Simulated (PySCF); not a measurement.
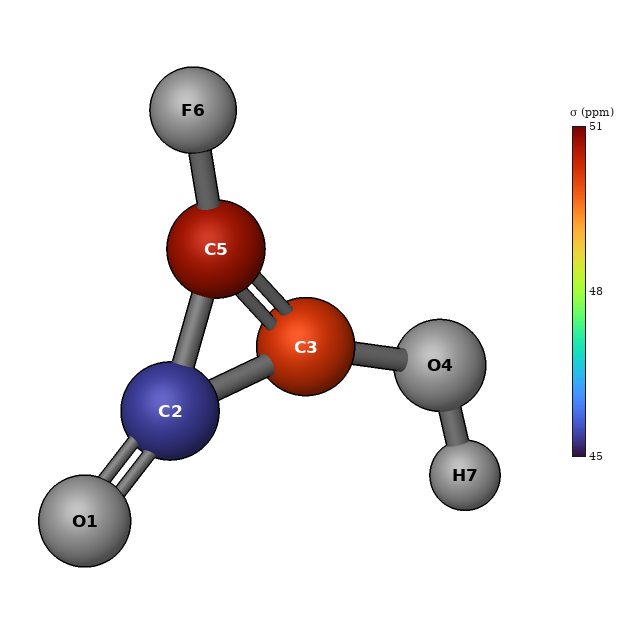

Atoms are coloured by their isotropic NMR shieldings (C only, the others grey). Geometry: a frame of a GFN2-xTB molecular-dynamics simulation, not a minimum. Properties computed with GIAO PBE0/pcSseg-1 NMR shielding, non-relativistic, gas phase (PySCF 2.14.0).

Give the isotropic NMR shieldings of the C atoms atom by atom.

```csv
atom,σ (ppm)
C2,45.4
C3,50.2
C5,50.6
```

Time and hardware: the PBE0/pcSseg-1 NMR shielding run behind this took 7.2 s (wall time) on one thread of Intel Xeon Platinum 8259CL. Shared host.
